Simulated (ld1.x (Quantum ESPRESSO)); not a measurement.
# Bi: pseudopotential generation

- system: bismuth (Bi, Z = 83), core [Xe] 4f14 5d10, reference valence 6s2 6p2.5 (an ion of charge +0.5), valence charge 5.
- method: PAW potential, BLYP, scalar-relativistic, made with ld1.x (Quantum ESPRESSO) 7.5

**The input**
```
 &input
   title='Bi', zed=83., rel=1, dft='BLYP', iswitch=3,
   config='[Xe] 4f14 5d10 6s2 6p2.5 6d-2',
   nld=3, rlderiv=2.25, eminld=-3.0, emaxld=5.0, deld=0.02
 /
 &inputp
   pseudotype=3, lpaw=.true., tm=.true., lloc=-1, rcloc=1.60,
   nlcc=.false.,
   which_augfun='PSQ', rmatch_augfun_nc=.true.,
   file_pseudopw='Bi.UPF', file_wfcaegen='ae.wfc', file_wfcncgen='nc.wfc', file_beta='beta', file_chi='chi', file_wfcusgen='us.wfc'
 /
6
6S  1  0   2.00   0.00  1.35  1.65  0.0
6S  1  0   0.00  -0.85  1.35  1.65  0.0
6P  2  1   2.50   0.00  1.70  1.95  0.0
6P  2  1   0.00  -0.05  1.70  1.95  0.0
6D  3  2  -2.00   0.40  1.50  2.05  0.0
6D  3  2  -2.00   2.55  1.50  2.05  0.0
 &test
   configts(1)='6s2 6p2.5'
 /
```

Run as:
```bash
ld1.x < Bi.in > Bi.out
```

**The program's output**
```
     Program LD1 v.7.5
     --------------------------- All-electron run ----------------------------

     Bi
     scalar relativistic calculation

     atomic number is 83.00
     dft =BLYP   lsd =0 sic =0 latt =0  beta=0.20 tr2=1.0E-14
     Exchange-correlation= BLYP
                           (   1   3   1   3   0   0   0)
     mesh =1283 r(mesh) = 100.09897 a.u. xmin = -7.00 dx = 0.01250
     1 Ry =  13.60569312 eV, c = 137.03599908

     n l     nl                  e(Ry)          e(Ha)          e(eV)
     1 0     1S 1( 2.00)     -6666.3967     -3333.1984    -90700.9481
     2 0     2S 1( 2.00)     -1197.9867      -598.9934    -16299.4397
     2 1     2P 1( 6.00)     -1024.5839      -512.2920    -13940.1746
     3 0     3S 1( 2.00)      -289.3704      -144.6852     -3937.0843
     3 1     3P 1( 6.00)      -239.8486      -119.9243     -3263.3061
     4 0     4S 1( 2.00)       -66.6090       -33.3045      -906.2613
     4 1     4P 1( 6.00)       -50.3887       -25.1943      -685.5726
     3 2     3D 1(10.00)      -190.1791       -95.0896     -2587.5191
     5 0     5S 1( 2.00)       -11.8710        -5.9355      -161.5135
     5 1     5P 1( 6.00)        -7.3136        -3.6568       -99.5066
     4 2     4D 1(10.00)       -31.8727       -15.9363      -433.6495
     4 3     4F 1(14.00)       -11.4833        -5.7417      -156.2388
     5 2     5D 1(10.00)        -2.2575        -1.1288       -30.7151
     6 0     6S 1( 2.00)        -1.3264        -0.6632       -18.0463
     6 1     6P 1( 2.50)        -0.5718        -0.2859        -7.7803

     final scf error:  8.2E-15 reached in  24 iterations

     Etot =  -43063.503800 Ry,  -21531.751900 Ha, -585908.817505 eV

     Ekin =   48868.636719 Ry,   24434.318360 Ha,  664891.674538 eV
     Encl = -107641.482653 Ry,  -53820.741327 Ha,-1464536.980287 eV
     Eh   =   16500.355432 Ry,    8250.177716 Ha,  224498.772432 eV
     Exc  =    -791.013298 Ry,    -395.506649 Ha,  -10762.284188 eV

     normalization and overlap integrals

     s(1S/1S) =  1.000000  <r> =   0.0158  <r2> =    0.0003  r(max) =   0.0096
     s(2S/2S) =  1.000000  <r> =   0.0665  <r2> =    0.0052  r(max) =   0.0561
     s(2P/2P) =  1.000000  <r> =   0.0605  <r2> =    0.0045  r(max) =   0.0471
     s(3S/3S) =  1.000000  <r> =   0.1716  <r2> =    0.0337  r(max) =   0.1582
     s(3P/3P) =  1.000000  <r> =   0.1737  <r2> =    0.0350  r(max) =   0.1582
     s(4S/4S) =  1.000000  <r> =   0.3770  <r2> =    0.1604  r(max) =   0.3565
     s(4P/4P) =  1.000000  <r> =   0.4026  <r2> =    0.1841  r(max) =   0.3748
     s(3D/3D) =  1.000000  <r> =   0.1575  <r2> =    0.0290  r(max) =   0.1295
     s(5S/5S) =  1.000000  <r> =   0.8304  <r2> =    0.7723  r(max) =   0.7739
     s(5P/5P) =  1.000000  <r> =   0.9479  <r2> =    1.0127  r(max) =   0.8553
     s(4D/4D) =  1.000000  <r> =   0.4225  <r2> =    0.2059  r(max) =   0.3795
     s(4F/4F) =  1.000000  <r> =   0.4411  <r2> =    0.2322  r(max) =   0.3434
     s(5D/5D) =  1.000000  <r> =   1.2344  <r2> =    1.7646  r(max) =   1.0316
     s(6S/6S) =  1.000000  <r> =   2.1485  <r2> =    5.2164  r(max) =   1.8564
     s(6P/6P) =  1.000000  <r> =   2.9294  <r2> =    9.8547  r(max) =   2.4137

     ------------------------ End of All-electron run ------------------------

     --------------------- Generating PAW atomic setup --------------------

      Generating local potential from pseudized AE potential:
      Matching radius rcloc =   1.6000

      Local pseudo, rcloc= 1.618 Estimated cut-off energy=     9.51 Ry

      Computing core charge for PAW:

       r > 1.77 : true rho core
       r < 1.77 : rho core = a sin(br)/r    a=   4.83  b=   1.52

      Integrated core pseudo-charge :   7.32
      Wfc-us  6S rcutus= 1.659  Estimated cut-off energy=    15.13 Ry
      Wfc-us  6S rcutus= 1.659  Estimated cut-off energy=    15.63 Ry
      Wfc-us  6P rcutus= 1.927  Estimated cut-off energy=    18.91 Ry
      Wfc-us  6P rcutus= 1.927  Estimated cut-off energy=    19.46 Ry
      Wfc-us  6D rcutus= 2.026  Estimated cut-off energy=    52.33 Ry
      Wfc-us  6D rcutus= 2.026  Estimated cut-off energy=    25.82 Ry

     Required augmentation: PSQ   radius:    2.050000

     Q pseudized with Bessel functions
     Expected ecutrho=     189.0334 due to l1=  2   l2=  2

 %%%%%%%%%%%%%%%%%%%%%%%%%%%%%%%%%%%%%%%%%%%%%%%%%%%%%%%%%%%%%%%%%%%%%%%%%%%%%%
     Error in routine new_paw_hamiltonian (1):
     negative rho
 %%%%%%%%%%%%%%%%%%%%%%%%%%%%%%%%%%%%%%%%%%%%%%%%%%%%%%%%%%%%%%%%%%%%%%%%%%%%%%

     stopping ...
```

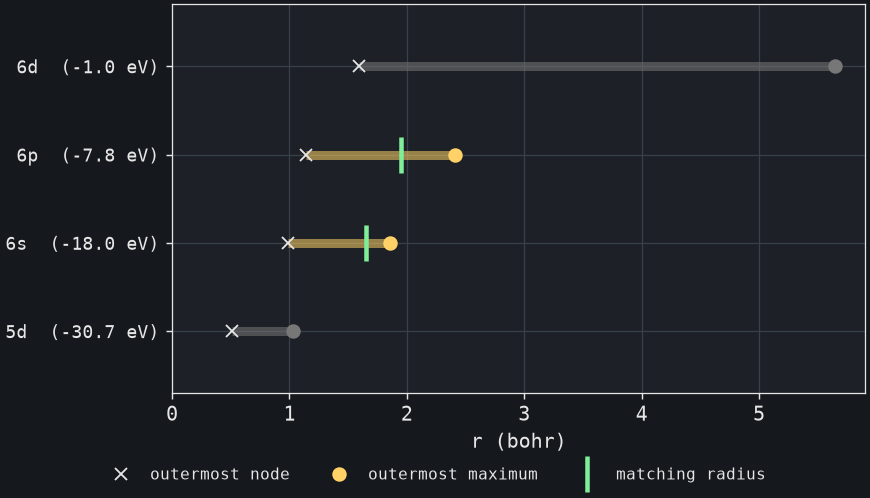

**Figure 1.** Outer shells of the all-electron reference atom: each bar runs from the outermost node (or the nucleus) to the outermost maximum of u(r); the tick is the radius chosen for the pseudo-wave. Shells without a tick have no pseudo-wave of their own. Levels, nodes and maxima are from ld1.x, scalar-relativistic.

- Radii against the shells: 6s: 1.65 bohr, between node and maximum; 6p: 1.95 bohr, between node and maximum.

**Outcome**

- outcome: ended with an error
- hardware: 1 CPU thread, shared host
- wall time: 0.94 s

**Diagnosis**

The generator stopped with the message “new_paw_hamiltonian: negative rho”. In words: the spherical valence density built from the smooth waves and the augmentation charge turned negative at some radius.
